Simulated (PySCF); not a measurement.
# Run report: C6H12FNSi, NMR shielding calculation

System: C6H12FNSi, SMILES C=CCN([SiH3])[C@@H]1C[C@@H]1F.
Method: GIAO PBE0/6-31G* NMR shielding, non-relativistic, gas phase (PySCF 2.14.0).

Some settings of this run were made unusual or wrong on purpose. The geometry comes from this level: GFN2-xTB. Figures and captions count atoms from 1; the log counts them from 0 in places.

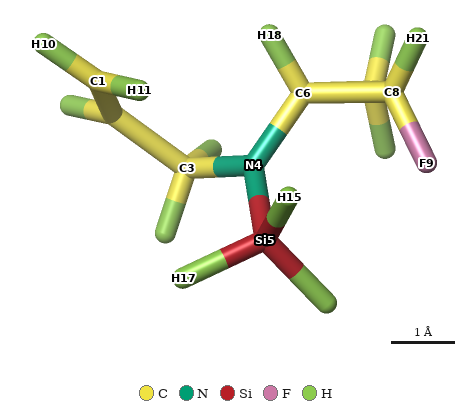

*The structure as given in the input (stick view, seen at a tilt; atoms are numbered from 1 in the order of the input).*

**Outcome**

| quantity | value |
| --- | --- |
| outcome | converged |
| total energy | −679.351600 hartree |
| HOMO | −6.09 eV |
| LUMO | 0.78 eV |
| dipole moment | 1.93 D |
| isotropic shielding, C | 68.0 to 181.0 ppm |
| isotropic shielding, N | 261.5 ppm |
| isotropic shielding, Si | 433.8 ppm |
| isotropic shielding, F | 435.6 ppm |
| isotropic shielding, H | 26.5 to 31.8 ppm |
| hardware | 1 CPU thread, shared host |
| wall time | 9.4 s |
| peak memory | 0.78 GiB |

**What went wrong**

Some settings of this run were drawn to be unusual or wrong; see grid = 0. It converged; results that depend on the unusual settings are not reference values.

**The input**
```
{"job": {"xc": "PBE0", "basis": "6-31G*", "grid": 0, "kind": "nmr", "pop": false}, "charge": 0, "multiplicity": 1}
C      2.381273    -0.508869     1.136490
C      2.295067    -0.474515    -0.178930
C      1.166533     0.149314    -0.955264
N     -0.013255     0.433402    -0.172875
Si    -0.351092     1.996426     0.475548
C     -0.803731    -0.715833     0.068002
C     -1.786372    -1.184760    -0.988072
C     -2.275089    -0.622188     0.307034
F     -2.881551     0.597964     0.277516
H      3.218677    -0.958606     1.641941
H      1.614756    -0.078923     1.760048
H      3.075992    -0.899138    -0.796868
H      1.528180     1.084021    -1.394025
H      0.898309    -0.517250    -1.786844
H     -0.889020     1.826523     1.824254
H     -1.272327     2.752244    -0.379298
H      0.945366     2.676960     0.521627
H     -0.292639    -1.504957     0.621144
H     -1.911392    -2.238369    -1.181585
H     -1.903785    -0.546593    -1.850351
H     -2.752822    -1.249910     1.050038
```

The first line tells a small driver script what to run in PySCF; the rest is the geometry in Å.

Run as:
```bash
OMP_NUM_THREADS=1 python <driver script> task.json out
```

**What the program printed**
```
final grid: 17728 points
cycle   1  E = -679.2804213614  dE =  1.231e+00  |g| = 5.701e-01  |ddm| = 4.170e+00
cycle   2  E = -679.2549511265  dE =  2.547e-02  |g| = 7.033e-01  |ddm| = 1.152e+00
cycle   3  E = -679.3501916635  dE = -9.524e-02  |g| = 8.137e-02  |ddm| = 6.653e-01
cycle   4  E = -679.3513707960  dE = -1.179e-03  |g| = 3.056e-02  |ddm| = 9.181e-02
cycle   5  E = -679.3515914260  dE = -2.206e-04  |g| = 5.999e-03  |ddm| = 3.420e-02
cycle   6  E = -679.3515981787  dE = -6.753e-06  |g| = 2.700e-03  |ddm| = 7.933e-03
cycle   7  E = -679.3515998055  dE = -1.627e-06  |g| = 4.794e-04  |ddm| = 2.802e-03
cycle   8  E = -679.3515998563  dE = -5.071e-08  |g| = 1.633e-04  |ddm| = 5.734e-04
cycle   9  E = -679.3515998625  dE = -6.237e-09  |g| = 3.972e-05  |ddm| = 1.760e-04
cycle  10  E = -679.3515998628  dE = -3.051e-10  |g| = 1.975e-05  |ddm| = 5.407e-05
converged SCF energy = -679.3515998628

GIAO shielding tensors (ppm)
atom      isotropic    diamagn.    paramagn.     s11        s22        s33       span
  0 C       88.055     258.716    -170.661    -15.199     93.496    185.868    201.067
  1 C       68.012     252.504    -184.491    -38.036     77.941    164.132    202.168
  2 C      142.890     245.634    -102.744    124.320    133.644    170.706     46.386
  3 N      261.476     320.893     -59.417    220.000    259.470    304.960     84.961
  4 Si     433.817     884.155    -450.338    396.499    412.010    492.941     96.441
  5 C      160.379     245.880     -85.502    126.557    148.013    206.566     80.009
  6 C      181.050     258.200     -77.150    154.160    173.169    215.820     61.659
  7 C      123.917     248.987    -125.070     75.963    102.933    192.855    116.892
  8 F      435.558     473.046     -37.488    406.111    424.144    476.419     70.308
  9 H       27.017      28.578      -1.561     24.771     26.190     30.091      5.320
 10 H       26.847      34.780      -7.933     24.059     25.330     31.153      7.094
 11 H       26.485      28.714      -2.229     24.658     26.810     27.987      3.329
 12 H       28.730      31.260      -2.530     23.913     27.701     34.576     10.663
 13 H       28.889      31.392      -2.503     23.543     29.161     33.962     10.419
 14 H       27.239      31.697      -4.458     24.338     24.866     32.513      8.175
 15 H       27.431      31.066      -3.635     23.350     25.452     33.492     10.142
 16 H       27.610      31.566      -3.956     23.600     26.454     32.776      9.176
 17 H       29.786      32.388      -2.602     22.478     30.357     36.522     14.045
 18 H       31.762      30.891       0.870     26.877     27.015     41.393     14.517
 19 H       31.774      32.035      -0.261     27.499     30.016     37.806     10.307
 20 H       27.568      29.898      -2.330     22.360     26.981     33.363     11.003
```

Hardware used: one thread of Arm Neoverse V2. The machine was shared with other jobs.
